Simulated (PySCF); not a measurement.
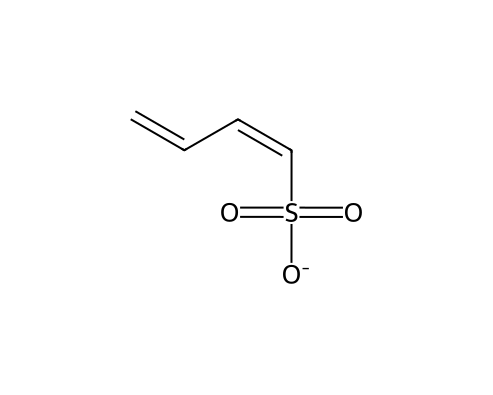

(Drawn from a calculation with PySCF.)

A structural formula. Charge −1, singlet.

Question: Transcribe the drawing into SMILES.

Answer: C=C/C=C\S(=O)(=O)[O-]

Question: Give the formula, hydrogens included.

Answer: C4H5O3S, charge -1.

Question: An optimisation with GFN2-xTB gave a structure of which point group?

Answer: Cs. Other conformers may differ.

Run time: the PBE0/pcSseg-1 NMR shielding run behind this (13 atoms in its input) took 20 s of wall time on one thread (processor not recorded).
